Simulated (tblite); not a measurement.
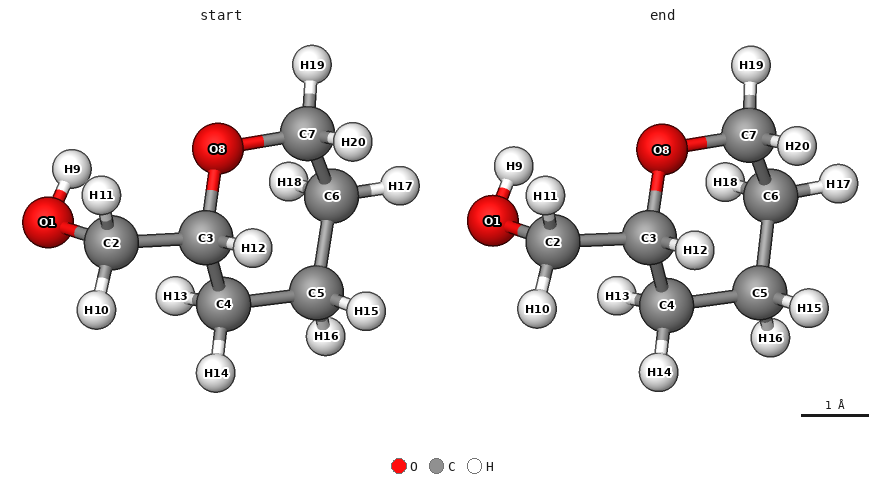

The structure of C6H12O2 before (left) and after (right) a relaxation, at one scale.

The picture is a ball-and-stick view, seen at a tilt.

Computed with GFN2-xTB geometry optimisation, gas phase in tblite. 

### Describe what moved and what it gained.

Over 52 geometry steps the energy falls by 10.0 kJ/mol. The atom that moves furthest after the best rigid fit is H18 (0.084 Å). Largest moves by element: H 0.084 Å, O 0.063 Å, C 0.050 Å. Some distances before and after: O1–C2 1.436 → 1.401 Å, C3–O8 1.448 → 1.419 Å, C7–O8 1.434 → 1.408 Å, C4–H13 1.110 → 1.092 Å. Bond angles that change, for instance: O1–C2–H11 107.3° → 110.5°, C5–C4–H13 107.1° → 110.0°, C3–C4–H13 110.7° → 108.3°.

Run time: the GFN2-xTB geometry optimisation behind this (20 atoms in its input) took 0.27 s (wall time) on one thread of Arm Neoverse V2, with a peak memory of 0.18 GiB. The host was shared, so the time is rough.
